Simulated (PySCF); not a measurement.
**CH10B2O2Si2 (SMILES CB[SiH2]OBO[SiH3]): density, localisation and related maps**

The calculation's input:

```
{"job": {"kind": "nmr", "xc": "PBE0", "basis": "pcSseg-1"}, "charge": 0, "multiplicity": 1}
C     -3.259407     0.901238     0.526525
B     -1.795038     0.364596     0.698418
Si    -0.630050     0.032982    -0.847985
O      0.238797    -1.323981    -0.572307
B      1.393483    -1.882099    -0.241461
O      2.498073    -1.183540     0.042199
Si     3.211197     0.257135     0.181676
H     -3.541561     1.634921     1.280298
H     -3.495058     1.307826    -0.453280
H     -3.931112     0.055109     0.688628
H     -1.450043     0.147379     1.803001
H     -1.266050    -0.320235    -2.132749
H      0.267670     1.164692    -1.182039
H      1.460427    -3.060353    -0.188460
H      3.368275     0.850827    -1.148731
H      4.496072    -0.084356     0.792210
H      2.427327     1.149889     1.043072
```

Run with:

```sh
OMP_NUM_THREADS=1 python probes_run.py task.json out
```

Geometry: GFN2-xTB.

All numbers below come from PBE0/pcSseg-1, SCF density, gas phase, non-relativistic in PySCF.

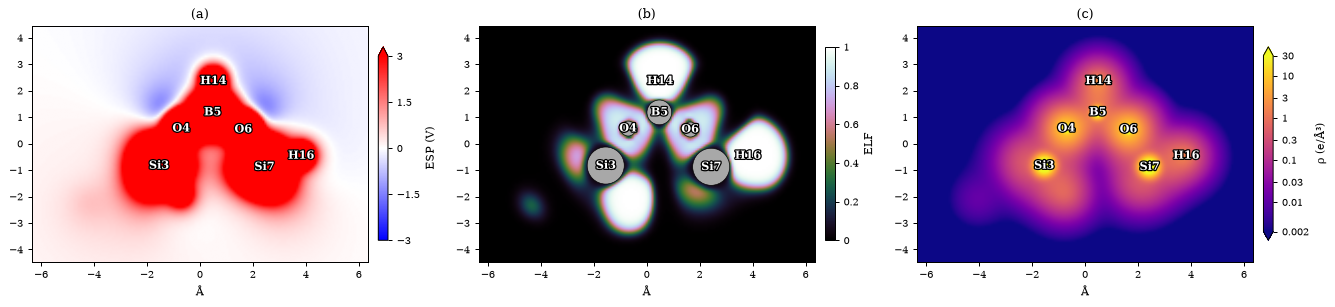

Figure 1. (a) molecular electrostatic potential; (b) ELF; (c) electron density on the plane of atoms B5, O6 and Si7. Grey discs cover the atomic cores in the ELF map.

Interpret the plot.

The section cuts through Si, O, B and H sites. B–O (1.32 Å): ρ is about 2.2 e/Å³ halfway; the ELF peaks at about 0.90 between the atoms, as expected for a polar covalent bond. Si–O (1.61 Å): ρ is about 1.2 e/Å³ halfway; the ELF peaks at about 0.85 between the atoms (a polar covalent bond). B–H (1.18 Å): ρ at the midpoint is about 1.3 e/Å³; the ELF climbs to about 1 towards the hydrogen, as it does in any bond to H (an ordinary covalent bond to hydrogen). Si–H (1.46 Å): the density is about 0.83 e/Å³ at the midpoint; the ELF climbs to about 1 towards the hydrogen. The ELF also peaks beside O4 and O6, away from the bonds: lone-pair regions. In this plane, outside the dense part of the molecule, the potential is most negative (−1.4 V) near O6.

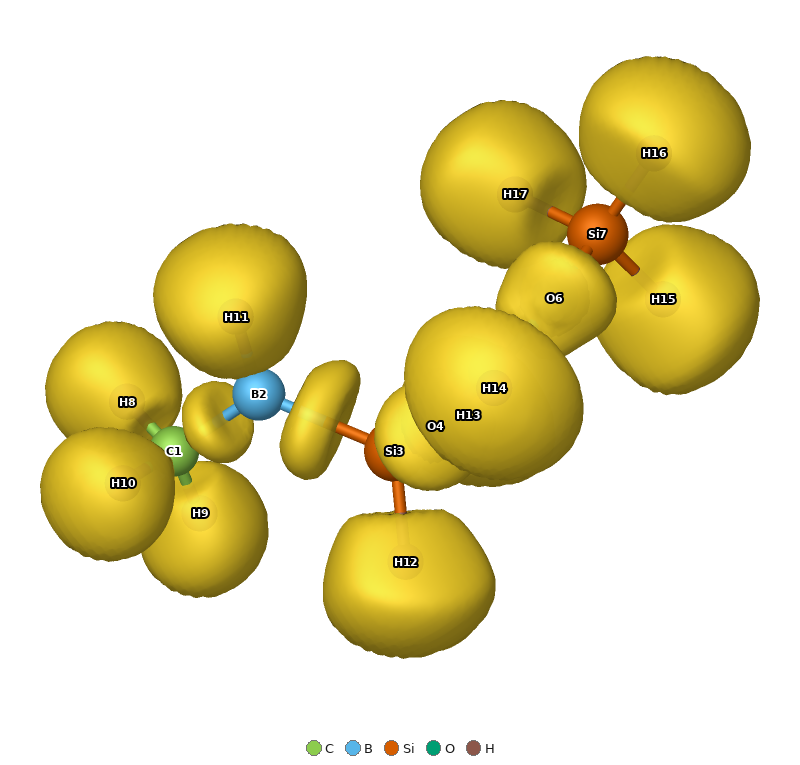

Figure 2. Isosurface of the electron localisation function at 0.8 (yellow), seen at an oblique angle. Only the valence region is drawn (cores and ρ < 0.01 e/Å³ removed).

What do the ELF domains correspond to?

At this value the surface marks out one region between bonded B–C atoms (shared pairs), one region between bonded B–Si atoms (shared pairs), ten regions around hydrogen nuclei and two regions on O in which the atom's valence shell and bonds are merged. Profiles from the grid: C–B (1.57 Å): the ELF peaks at about 0.95 between the atoms (localised, covalent bonding).

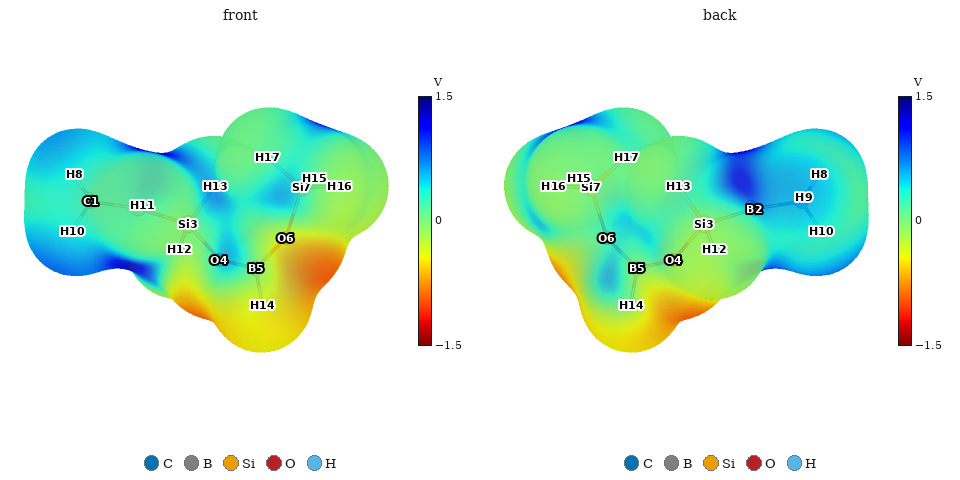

Figure 3. The electrostatic potential painted on the density surface at 0.001 e/bohr³, seen from the front and from behind; red is negative and blue positive.

Where is the surface potential most negative and most positive?

The most negative region (about −0.9 V) lies over O4 and O6, the most positive (about +1.3 V) over B2.

How polar is the molecule by this calculation?

Its dipole moment is 2.52 D.

The PBE0/pcSseg-1 NMR shielding run behind this (17 atoms in its input) took 67 s of wall time on one thread of Arm Neoverse N1, with a peak memory of 0.82 GiB. The host was shared, so the time is rough.
